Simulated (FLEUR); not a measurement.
# 3 ML Co on Ru(0001), 3 substrate layers: anisotropy by force theorems

Wanted: anisotropy for 3 ML Co on Ru(0001), 3 substrate layers, with the cost of each step.

Method: PBE; all-electron FLAPW film, Dirac cores, scalar-relativistic bands, in FLEUR MaX-R8.1.

## Step 1: The starting structure

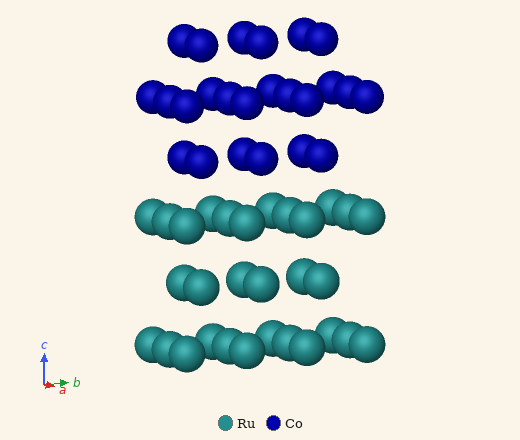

Start, viewed from the side, with the c axis up; ruthenium teal, cobalt blue. 2×3×1 cells are drawn. Some periodic images of atoms are drawn too.

The cell holds 6 atoms: 3 Ru and 3 Co. Its edges and angles: a = 2.706 Å, b = 2.706 Å, c = 24.249 Å, α = 90.0°, β = 90.0°, γ = 120.0°. Pseudomorphic film, hard-sphere layer spacings, unrelaxed. Vacuum lies along c.

Coordinates:

```cif
data_structure
_symmetry_space_group_name_H-M 'P 1'
_symmetry_Int_Tables_number 1
_cell_length_a 2.7058
_cell_length_b 2.7058
_cell_length_c 24.2485
_cell_angle_alpha 90.000
_cell_angle_beta 90.000
_cell_angle_gamma 120.000
_cell_volume 153.75
loop_
_atom_site_label
_atom_site_type_symbol
_atom_site_fract_x
_atom_site_fract_y
_atom_site_fract_z
_atom_site_occupancy
Ru1 Ru 0.00000 0.00000 0.28868 1
Ru2 Ru 0.66667 0.33333 0.37696 1
Ru3 Ru 0.00000 0.00000 0.46525 1
Co4 Co 0.66667 0.33333 0.55034 1
Co5 Co 0.00000 0.00000 0.63083 1
Co6 Co 0.66667 0.33333 0.71132 1
```

## Step 2: Reference state

The force theorems are single passes in this state's potential, so it has to be converged first.

No symmetry is used, so that later steps may turn the spins freely; k and −k are joined. FLEUR takes the sheet as a true film: the images along c are dropped, heights are typed in bohr, and the vacuum on both sides is semi-infinite. inpgen writes inp.xml from crystal.txt; cutoffs, mixing, functional, smearing and local orbitals are then set in the file. The k list scf (kpts.xml, not shown) is a Γ-centred 10×10×1 mesh; where the ranks do not divide the number of points, some are split in two of half the weight.

Contents of inp.xml:

```
<?xml version="1.0" encoding="UTF-8" standalone="no"?>
<fleurInput fleurInputVersion="0.39">
   <comment>
      CoRu
   </comment>
   <calculationSetup>
      <cutoffs Kmax="3.66" Gmax="11.0" GmaxXC="11.0" numbands="0"/>
      <scfLoop itmax="150" minDistance="0.00002" maxIterBroyd="15" imix="Anderson" alpha="0.03" precondParam="0.0" spinf="2.0" sdNocoIR="T"/>
      <coreElectrons ctail="F" frcor="F" kcrel="0" coretail_lmax="0"/>
      <xcFunctional name="pbe" relativisticCorrections="F"/>
      <magnetism jspins="2" l_noco="F" l_ss="F">
         <qss>0.0 0.0 0.0</qss>
         <mtNocoParams l_mperp="F" l_mtNocoPot="F" l_relaxSQA="F" mag_mixing_scheme="0" mix_RelaxWeightOffD="1.0" l_constrained="F" mix_constr="1.0"/>
         <sourceFreeMag l_sourceFree="F" l_scaleMag="F" mag_scale="1.0"/>
      </magnetism>
      <soc l_soc="F" theta="0.0" phi="0.0" spav="F"/>
      <expertModes spex="0" secvar="F"/>
      <geometryOptimization l_f="F" forcealpha="1.0" forcemix="BFGS" epsdisp="0.00001" epsforce="0.00001"/>
      <ldaU l_linMix="F" mixParam="0.05" spinf="1.0"/>
   </calculationSetup>
   <cell>
      <bzIntegration valenceElectrons="93.0" mode="hist" fermiSmearingEnergy="0.00183747">
         <kPointListSelection listName="scf"/>
         <xi:include xmlns:xi="http://www.w3.org/2001/XInclude" href="kpts.xml"> </xi:include>
      </bzIntegration>
      <xi:include xmlns:xi="http://www.w3.org/2001/XInclude" href="sym.xml"> </xi:include>
      <filmLattice scale="1.0" dVac="24.97" dTilda="27.47">
         <bravaisMatrixFilm>
            <row-1>    5.1132214524806576    -0.0000001170874307</row-1>
            <row-2>   -2.5566106248470737     4.4281797315674236</row-2>
         </bravaisMatrixFilm>
         <vacuumEnergyParameters vacuum="1" spinUp="-.25" spinDown="-.25"/>
         <vacuumEnergyParameters vacuum="2" spinUp="-.25" spinDown="-.25"/>
      </filmLattice>
   </cell>
   <atomSpecies>
      <species name="Ruthenium (Ru)" element="Ru" atomicNumber="44">
         <mtSphere radius="2.4" gridPoints="793" logIncrement="0.016"/>
         <atomicCutoffs lmax="10" lnonsphr="8"/>
         <electronConfig flipSpins="F">
            <coreConfig>(1s1/2) (2s1/2) (2p1/2) (2p3/2) (3s1/2) (3p1/2) (3p3/2) (4s1/2) (3d3/2) (3d5/2)</coreConfig>
            <valenceConfig>(4p1/2) (4p3/2) (5s1/2) (4d3/2) (4d5/2)</valenceConfig>
            <stateOccupation state="(5s1/2)" spinUp="0.500000" spinDown="0.500000"/>
            <stateOccupation state="(4d3/2)" spinUp="1.400000" spinDown="1.400000"/>
            <stateOccupation state="(4d5/2)" spinUp="2.100000" spinDown="2.100000"/>
         </electronConfig>
         <energyParameters s="5" p="5" d="4" f="4"/>
         <lo type="SCLO" l="1" n="4" eDeriv="0"/>
      </species>
      <species name="Cobalt (Co2.000" element="Co" atomicNumber="27">
         <mtSphere radius="2.24" gridPoints="741" logIncrement="0.016"/>
         <atomicCutoffs lmax="8" lnonsphr="6"/>
         <electronConfig flipSpins="F">
            <coreConfig>(1s1/2) (2s1/2) (2p1/2) (2p3/2)</coreConfig>
            <valenceConfig>(3s1/2) (3p1/2) (3p3/2) (4s1/2) (3d3/2) (3d5/2)</valenceConfig>
            <stateOccupation state="(3d3/2)" spinUp="1.5" spinDown="1.3"/>
            <stateOccupation state="(3d5/2)" spinUp="3.0" spinDown="1.2"/>
         </electronConfig>
         <energyParameters s="4" p="4" d="3" f="4"/>
         <lo type="SCLO" l="0" n="3" eDeriv="0"/>
         <lo type="SCLO" l="1" n="3" eDeriv="0"/>
      </species>
   </atomSpecies>
   <atomGroups>
      <atomGroup species="Ruthenium (Ru)">
         <filmPos label="                   1">.0000000000 .0000000000 -9.6834724642</filmPos>
         <force calculate="T" relaxXYZ="TTT"/>
         <nocoParams  alpha="0.0" beta="0.0"/>
      </atomGroup>
      <atomGroup species="Ruthenium (Ru)">
         <filmPos label="                   2">-1.000/3.000 1.000/3.000 -5.6379353008</filmPos>
         <force calculate="T" relaxXYZ="TTT"/>
         <nocoParams  alpha="0.0" beta="0.0"/>
      </atomGroup>
      <atomGroup species="Ruthenium (Ru)">
         <filmPos label="                   3">.0000000000 .0000000000 -1.5923981375</filmPos>
         <force calculate="T" relaxXYZ="TTT"/>
         <nocoParams  alpha="0.0" beta="0.0"/>
      </atomGroup>
      <atomGroup species="Cobalt (Co2.000">
         <filmPos label="                   4">-1.000/3.000 1.000/3.000 2.3066884361</filmPos>
         <force calculate="T" relaxXYZ="TTT"/>
         <nocoParams  alpha="0.0" beta="0.0"/>
      </atomGroup>
      <atomGroup species="Cobalt (Co2.000">
         <filmPos label="                   5">.0000000000 .0000000000 5.9950804502</filmPos>
         <force calculate="T" relaxXYZ="TTT"/>
         <nocoParams  alpha="0.0" beta="0.0"/>
      </atomGroup>
      <atomGroup species="Cobalt (Co2.000">
         <filmPos label="                   6">-1.000/3.000 1.000/3.000 9.6834724642</filmPos>
         <force calculate="T" relaxXYZ="TTT"/>
         <nocoParams  alpha="0.0" beta="0.0"/>
      </atomGroup>
   </atomGroups>
   <output dos="F" band="F" slice="F">
      <bandDOS minEnergy="-.5*Htr" maxEnergy="0.5*Htr" sigma="0.015" storeEVData="T"/>
      <plotting iplot="0" polar="F">
         <plot TwoD="T" vec1="  1.0  0.0  0.0" vec2="  0.0  1.0  0.0" vec3="  0.0  0.0  1.0" zero="  0.0  0.0 -0.5" file="plot"/>
      </plotting>
      <moessbauerParams electricFieldGradient="F" isomerShift="F" coreHyperfine="F" valenceHyperfine="F"/>
   </output>
</fleurInput>
```

Contents of crystal.txt:

```
CoRu
&input film=T cartesian=F /
2.70580026699  -0.00000006196  0.00000000000
-1.35290007984  2.34329179976  0.00000000000
0.00000000000  0.00000000000  1.00000000000
1.8897261246
1.0 1.0 1.0

6
44 0.00000000000  0.00000000000  -9.68347246424
44 0.66666666667  0.33333333333  -5.63793530085
44 0.00000000000  0.00000000000  -1.59239813747
27 0.66666666667  0.33333333333  2.30668843608 : 2.000
27 0.00000000000  0.00000000000  5.99508045016 : 2.000
27 0.66666666667  0.33333333333  9.68347246424 : 2.000

&kpt div1=10 div2=10 div3=1 gamma=T /
```

Started as:

```bash
$ OMP_NUM_THREADS=1 inpgen -f crystal.txt -nosym -noco > inpgen.log  # inp.xml is then edited as shown
$ OMP_NUM_THREADS=1 mpirun -n 4 fleur_MPI > fleur.log
```

Output:

```text
Welcome to FLEUR        (www.flapw.de)
      MaX-Release 8.1          (www.max-centre.eu)

 ========== k-point set info ==========
 Selected k-point list: scf
 k-point list type: mesh
 0 x 0 x 0
 Number of k points: 52

 ------------Calculation Setup---------------------------
 Number of MPI-tasks      :            4
 Number of PE/node        :            4
 Number of OMP-threads    :            1
 k-points in parallel     :            4
 pe's per k-point         :            1
 No of k-point loops      :           13
 Eigenvalue solver        :       lapack
 Number of basis functions:          561
 Approximate size of matrices (H+S) per k-point:         0.009 GB
 --------------------------------------------------------
 Iteration:     1   Distance:      41.72043186 me/bohr^3
 Iteration:     2   Distance:      97.68093636 me/bohr^3
 Iteration:     3   Distance:      67.39270031 me/bohr^3
 Iteration:     4   Distance:      52.51354586 me/bohr^3
 Iteration:     5   Distance:      62.19097515 me/bohr^3
 Iteration:     6   Distance:      62.01689611 me/bohr^3
 Iteration:     7   Distance:      62.55850789 me/bohr^3
 Iteration:     8   Distance:      31.62329419 me/bohr^3
 Iteration:     9   Distance:      48.27748204 me/bohr^3
 Iteration:    10   Distance:      30.38946082 me/bohr^3
[... 70 iterations left out ...]
 Iteration:    81   Distance:       0.00007413 me/bohr^3
 Iteration:    82   Distance:       0.00011181 me/bohr^3
 Iteration:    83   Distance:       0.00002827 me/bohr^3
 Iteration:    84   Distance:       0.00004469 me/bohr^3
 Iteration:    85   Distance:       0.00008050 me/bohr^3
 Iteration:    86   Distance:       0.00055287 me/bohr^3
 Iteration:    87   Distance:       0.00006221 me/bohr^3
 Iteration:    88   Distance:       0.00006976 me/bohr^3
 Iteration:    89   Distance:       0.00003728 me/bohr^3
 Iteration:    90   Distance:       0.00001375 me/bohr^3

 ********************************************************************
 Run finished successfully
 Stop message:
   all done
 ********************************************************************

--- out.xml (last complete iteration) ---
<iteration numberForCurrentRun="   90" overallNumber="   90">
         [... left out ...]
         <bandgap value="0.0221508324" units="eV"/>
         <sumValenceSingleParticleEnergies value="-108.1559432540" units="Htr"/>
         <FermiEnergy value="-0.1668423514" units="Htr"/>
         <valenceDensity>
            <mtCharges spin="1">
               <mtCharge atomType="1" total="6.1243909" s="0.1673054" p="3.1005569" d="2.8313002" f="0.0194282"/>
               <mtCharge atomType="2" total="6.1928834" s="0.1755350" p="3.1505574" d="2.8280482" f="0.0304495"/>
               <mtCharge atomType="3" total="6.2019564" s="0.1727159" p="3.1370528" d="2.8587838" f="0.0260985"/>
               <mtCharge atomType="4" total="8.6651772" s="1.1818961" p="3.1478614" d="4.3229482" f="0.0096498"/>
               <mtCharge atomType="5" total="8.7778486" s="1.1772545" p="3.1337484" d="4.4558432" f="0.0084546"/>
               <mtCharge atomType="6" total="8.7603800" s="1.1750785" p="3.0945893" d="4.4837440" f="0.0053530"/>
            </mtCharges>
            <mtCharges spin="2">
               <mtCharge atomType="1" total="6.1911308" s="0.1682508" p="3.1005257" d="2.8966540" f="0.0198362"/>
               <mtCharge atomType="2" total="6.2489584" s="0.1760907" p="3.1508597" d="2.8833801" f="0.0303334"/>
               <mtCharge atomType="3" total="6.2165790" s="0.1762359" p="3.1481709" d="2.8584617" f="0.0265740"/>
               <mtCharge atomType="4" total="7.1246282" s="1.1845482" p="3.1719774" d="2.7556774" f="0.0097451"/>
               <mtCharge atomType="5" total="6.9701239" s="1.1843688" p="3.1712604" d="2.6032749" f="0.0089464"/>
               <mtCharge atomType="6" total="6.8811148" s="1.1785525" p="3.1189435" d="2.5768671" f="0.0053412"/>
            </mtCharges>
            <spinDependentCharge spin="1" total="48.9268416" interstitial="4.0955259" mtSpheres="44.7226364" vacuum1="0.0439267" vacuum2="0.0647525"/>
            <spinDependentCharge spin="2" total="44.0731587" interstitial="4.3343639" mtSpheres="39.6325352" vacuum1="0.0393904" vacuum2="0.0668693"/>
            <totalCharge value="93.0000002512"/>
         </valenceDensity>
         [... left out ...]
         <allElectronCharges>
            <spinDependentCharge spin="1" total="108.9268416" interstitial="4.1021077" mtSpheres="104.7160547" vacuum1="0.0439267" vacuum2="0.0647525"/>
            <spinDependentCharge spin="2" total="104.0731587" interstitial="4.3409484" mtSpheres="99.6259506" vacuum1="0.0393904" vacuum2="0.0668693"/>
            <totalCharge value="213.0000002731"/>
         </allElectronCharges>
         <magneticMomentsInMTSpheres units="muBohr">
            <globalMagMoment atomType="1" vec="0.00000   0.00000  -0.06674"/>
            <localMagMoment atomType="1" vec="0.00000   0.00000  -0.06674"/>
            <globalMagMoment atomType="2" vec="0.00000   0.00000  -0.05608"/>
            <localMagMoment atomType="2" vec="0.00000   0.00000  -0.05608"/>
            <globalMagMoment atomType="3" vec="0.00000   0.00000  -0.01462"/>
            <localMagMoment atomType="3" vec="0.00000   0.00000  -0.01462"/>
            <globalMagMoment atomType="4" vec="0.00000   0.00000   1.54055"/>
            <localMagMoment atomType="4" vec="0.00000   0.00000   1.54055"/>
            <globalMagMoment atomType="5" vec="0.00000   0.00000   1.80772"/>
            <localMagMoment atomType="5" vec="0.00000   0.00000   1.80772"/>
            <globalMagMoment atomType="6" vec="0.00000   0.00000   1.87927"/>
            <localMagMoment atomType="6" vec="0.00000   0.00000   1.87927"/>
         </magneticMomentsInMTSpheres>
         <moessbauerParams unitsHFF="kG" unitsIS="e/bohr^3" unitsEFG="Htr/bohr^2">
         </moessbauerParams>
         <totalEnergy value="   -17775.9093375464" units="Htr">
            <sumOfEigenvalues value="   -10625.3945414607">
               <coreElectrons value="-10517.2385982067"/>
               <valenceElectrons value="-108.1559432540"/>
            </sumOfEigenvalues>
            <densityCoulombPotentialIntegral value="-28257.5908452605"/>
            <densityEffectivePotentialIntegral value="-29013.5033770391"/>
            <chargeDenXCDenIntegral value="-580.4465693542"/>
            <FockExchangeEnergyValence value="0.0000000000"/>
            <FockExchangeEnergyCore value="0.0000000000"/>
            <atomTypeDependentContributions atomType="1">
               <electronNucleiInteractionDifferentMTs value="5469.5791776945"/>
               <MadelungTerm value="-10.6762194618"/>
            </atomTypeDependentContributions>
            <atomTypeDependentContributions atomType="2">
               <electronNucleiInteractionDifferentMTs value="5470.8438062051"/>
               <MadelungTerm value="-9.1528502576"/>
            </atomTypeDependentContributions>
            <atomTypeDependentContributions atomType="3">
               <electronNucleiInteractionDifferentMTs value="5470.6120334278"/>
               <MadelungTerm value="-9.5364156332"/>
            </atomTypeDependentContributions>
            <atomTypeDependentContributions atomType="4">
               <electronNucleiInteractionDifferentMTs value="1666.6654847457"/>
               <MadelungTerm value="-4.7904411842"/>
            </atomTypeDependentContributions>
            <atomTypeDependentContributions atomType="5">
               <electronNucleiInteractionDifferentMTs value="1666.3611629105"/>
               <MadelungTerm value="-5.0651947069"/>
            </atomTypeDependentContributions>
            <atomTypeDependentContributions atomType="6">
               <electronNucleiInteractionDifferentMTs value="1665.7295245744"/>
               <MadelungTerm value="-5.7638703387"/>
            </atomTypeDependentContributions>
            <tkbTimesEntropy value="0.0022995239"/>
            <freeEnergy value="-17775.9116370703"/>
            <extrapolationTo0K value="-17775.9104873083"/>
         </totalEnergy>
         <densityConvergence units="me/bohr^3">
            <chargeDensity spin="1" distance="0.0000068145"/>
            <chargeDensity spin="2" distance="0.0000107311"/>
            <overallChargeDensity distance="0.0000115757"/>
            <spinDensity distance="0.0000137546"/>
         </densityConvergence>
      </iteration>
```

Wall time 16 min (4 MPI ranks of Arm Neoverse V2, shared host); peak memory 1.4 GiB.

Spin moment in the muffin-tin sphere by atom:

| atom | spin moment in the muffin-tin sphere (μB) |
| --- | --- |
| Ru1 | -0.07 |
| Ru2 | -0.06 |
| Ru3 | -0.01 |
| Co4 | 1.54 |
| Co5 | 1.81 |
| Co6 | 1.88 |

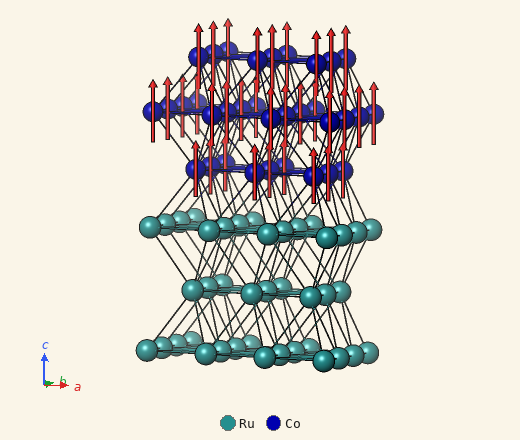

Spin moment in the muffin-tin sphere as arrows, the longest 1.88 μB. Up and down stand for the sign. Arrows give size and sign along the axis of quantisation, drawn up and down the page. 3×3×1 cells are drawn. Some periodic images of atoms are drawn too.

Read from the output:

| Property | Result |
| --- | --- |
| free energy | -483707.1974 eV |
| program's band gap on this mesh (in a metal only a level spacing) | 0.02215 eV |
| magnetization | 4.854 μB |
| final state | ferromagnetic, with opposed induced moments |

After 90 cycles the largest moment stands at 1.88 μB.

## Step 3: Anisotropy by the force theorem, rung 1

Anisotropy is a small difference, so it is taken from sums over occupied states at a frozen potential, where most errors cancel.

One pass with spin–orbit coupling for each direction, from the saved density. The k list mae (kpts.xml, not shown) is a Γ-centred 17×17×1 mesh.

Edit inp.xml of step 2 so:

```diff
@@ -6,4 +6,4 @@
    <calculationSetup>
-      <cutoffs Kmax="3.66" Gmax="11.0" GmaxXC="11.0" numbands="0"/>
-      <scfLoop itmax="150" minDistance="0.00002" maxIterBroyd="15" imix="Anderson" alpha="0.03" precondParam="0.0" spinf="2.0" sdNocoIR="T"/>
+      <cutoffs Kmax="3.66" Gmax="11.0" GmaxXC="11.0" numbands="189"/>
+      <scfLoop itmax="1" minDistance="0.00002" maxIterBroyd="15" imix="Anderson" alpha="0.03" precondParam="0.0" spinf="2.0" sdNocoIR="T"/>
       <coreElectrons ctail="F" frcor="F" kcrel="0" coretail_lmax="0"/>
@@ -15,3 +15,3 @@
       </magnetism>
-      <soc l_soc="F" theta="0.0" phi="0.0" spav="F"/>
+      <soc l_soc="T" theta="0.0" phi="0.0" spav="F"/>
       <expertModes spex="0" secvar="F"/>
@@ -22,3 +22,3 @@
       <bzIntegration valenceElectrons="93.0" mode="hist" fermiSmearingEnergy="0.00183747">
-         <kPointListSelection listName="scf"/>
+         <kPointListSelection listName="mae"/>
          <xi:include xmlns:xi="http://www.w3.org/2001/XInclude" href="kpts.xml"> </xi:include>
@@ -102,2 +102,5 @@
    </output>
+   <forceTheorem>
+      <MAE theta="0.0 1.5707963 1.5707963" phi="0.0 0.0 1.5707963"/>
+   </forceTheorem>
 </fleurInput>
```

Started as:

```bash
$ OMP_NUM_THREADS=1 mpirun -n 4 fleur_MPI -warn_only > fleur.log
```

Output:

```text
[banner, memory and clock lines left out]
Welcome to FLEUR        (www.flapw.de)
      MaX-Release 8.1          (www.max-centre.eu)

 ========== k-point set info ==========
 Selected k-point list: mae
 k-point list type: mesh
 0 x 0 x 0
 Number of k points: 292

 [... set-up left out ...]
 ********************************************************************
 Run finished successfully
 Stop message:
   Forcetheorem MAE
 ********************************************************************

--- out.xml (force theorem) ---
<Forcetheorem_MAE Angles="3" units="Htr">
            <Angle theta="0.0000000" phi="0.0000000" ev-sum="-108.170816891"/>
            <Angle theta="1.5707963" phi="0.0000000" ev-sum="-108.170813076"/>
            <Angle theta="1.5707963" phi="1.5707963" ev-sum="-108.170813117"/>
         </Forcetheorem_MAE>
```

Wall time 4.6 min (4 MPI ranks); peak memory 2.6 GiB; 19 min of CPU time.

Anisotropy energies, by row:

| axis | x | y | z | band energy less the first axis' (meV a cell) |
| --- | --- | --- | --- | --- |
| z | 0 | 0 | 1 | 0 |
| x | 1 | 0 | 0 | 0.1038 |
| y | 0 | 1 | 0 | 0.1027 |

Shape anisotropy is not in these numbers.

## Step 4: Anisotropy by the force theorem, rung 2

A second rung shows how far the first can be trusted.

The k list mae (kpts.xml, not shown) is a Γ-centred 27×27×1 mesh.

inp.xml is that of step 3.

Output:

```text
[banner, memory and clock lines left out]
Welcome to FLEUR        (www.flapw.de)
      MaX-Release 8.1          (www.max-centre.eu)

 ========== k-point set info ==========
 Selected k-point list: mae
 k-point list type: mesh
 0 x 0 x 0
 Number of k points: 732

 [... set-up left out ...]
 ********************************************************************
 Run finished successfully
 Stop message:
   Forcetheorem MAE
 ********************************************************************

--- out.xml (force theorem) ---
<Forcetheorem_MAE Angles="3" units="Htr">
            <Angle theta="0.0000000" phi="0.0000000" ev-sum="-108.170905389"/>
            <Angle theta="1.5707963" phi="0.0000000" ev-sum="-108.170894908"/>
            <Angle theta="1.5707963" phi="1.5707963" ev-sum="-108.170894998"/>
         </Forcetheorem_MAE>
```

Run time: 12 min. Hardware: 4 MPI ranks; peak memory 5.5 GiB.

Anisotropy energies, by row:

| axis | x | y | z | band energy less the first axis' (meV a cell) |
| --- | --- | --- | --- | --- |
| z | 0 | 0 | 1 | 0 |
| x | 1 | 0 | 0 | 0.2852 |
| y | 0 | 1 | 0 | 0.2828 |

[end of part 1 of 2]

[Logs and program files are shortened in this print: banners, set-up blocks, solver, clock and traceback lines can be left out without a mark of their own.]

[Logs are printed without paths, hosts, clocks, repeated set-up lines and the standing remarks that a program may print on its own settings, such as how far it seeks lower states.]

[Hosts, paths, dates, database ids (printed as entryN), source tags and the programs' standing remarks are cut or masked in the printed files.]

[Where a cell is said to come from a database of computed structures, the database is the Materials Project.]
